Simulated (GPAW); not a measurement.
# Eigenchannels: Al chain with one Ag atom in line

The transmission of an Al chain with one Ag atom in line is taken apart here into eigenchannels, independent ways through the junction (PBE in GPAW, DZP basis). They are numbered by size at each energy, so that one number can stand for different waves at different energies. Both spins are treated alike.

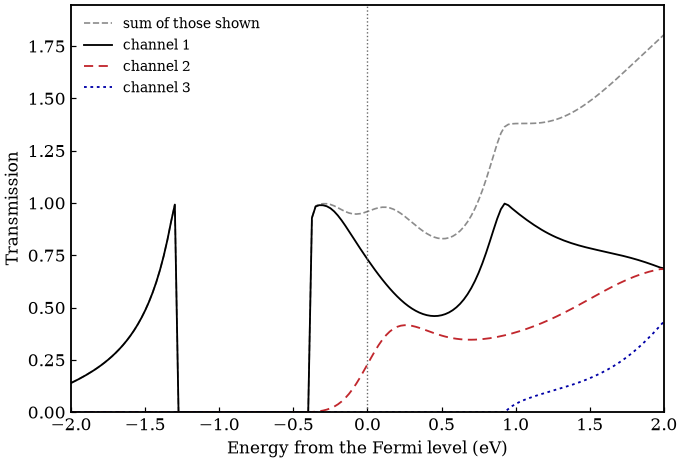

At the Fermi level channel 1, channel 2 and channel 3 pass 0.73, 0.23 and 0.00 of an electron wave for each spin; at low temperature one of them carries about 75 % of the current. In this window channel 2 passes more than a tenth only from −0.10 eV on. The leads are straight, evenly spaced chains, which a free chain of such atoms needn't be. Between the leads the chain isn't straight: an atom stands 0.9 Å off the axis.

Values given without a source come from calculations.

Measured cost: 2 min on 1 thread of Intel Xeon 6975P-C (Granite Rapids), shared host (GPAW, transmission, PBE, LCAO, Al14Ag, 15 atoms, k-mesh 1×1×2, basis dzp, transverse mesh 1×1).
